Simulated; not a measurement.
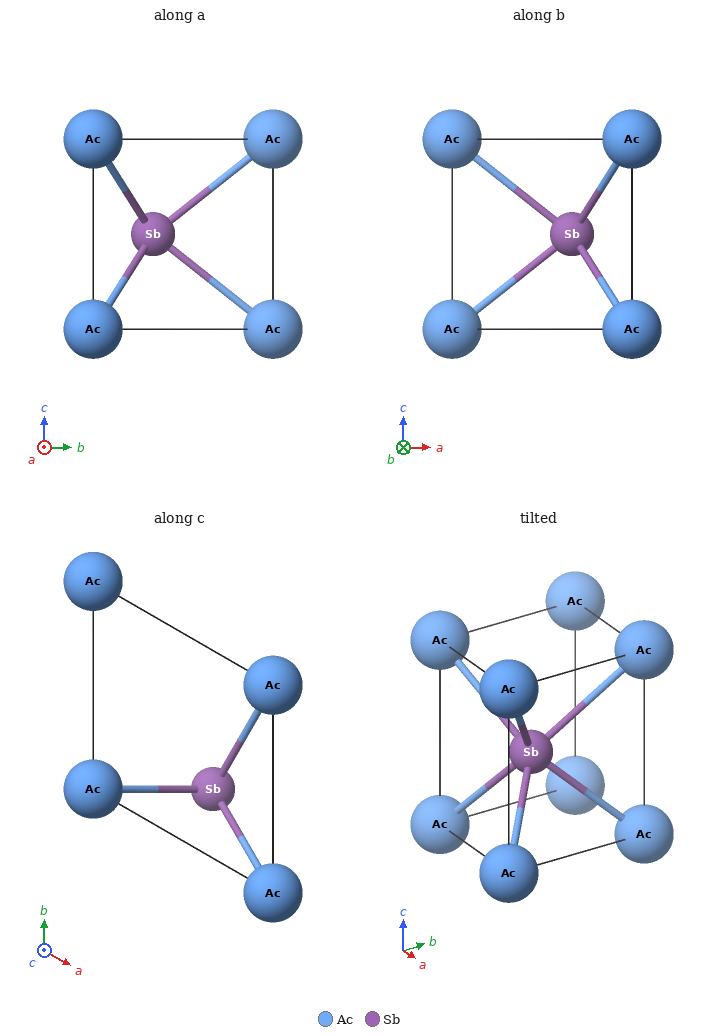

Crystal structure, ball-and-stick style, seen along the a axis, along the b axis, along the c axis and slightly off an axis. The lines enclose the conventional unit cell; boundary atoms appear with their images.

Lattice parameters: a = 4.648 Å, b = 4.648 Å, c = 4.256 Å, α = 90.00°, β = 90.00°, γ = 120.00°. Put a along x and b in the xy plane.

> Transcribe the picture into a POSCAR file.

```
Ac Sb
1.0
     4.648    0.000    0.000
    -2.324    4.025    0.000
     0.000    0.000    4.256
Ac Sb
1 1
Direct
  0.0000 0.0000 0.0000
  0.6667 0.3333 0.5000
```

It goes back to a structure type filled with these elements by a generator (whether the compound takes this form wasn't checked). It was relaxed at fixed volume with the program, DFT PBE, scalar-relativistic, plane waves, PAW.

Run time: the PBE fixed-volume relaxation behind this (2 atoms in its input) took 48 s of wall time on 2 threads (processor not recorded). The program was a development build.
